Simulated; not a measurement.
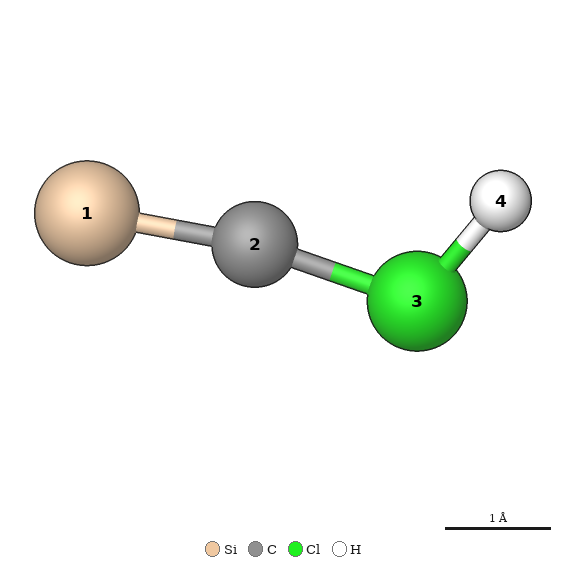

Atoms carry their numbers in the input. Computed geometry: PBE0-D4/def2-TZVP optimisation. No frequency run is at hand to confirm it as a minimum.

Question: Describe the coordination of atom 3.

Answer: Cl3 has 2 neighbours (C2 at 1.65, H4 at 1.33 Å); the arrangement is bent.

Timing: the PBE0-D4/def2-TZVP run behind this (4 atoms in its input) took 15 s (wall time) on 2 threads of Arm Neoverse V1. The host was shared, so the time is rough. The program was a development build.
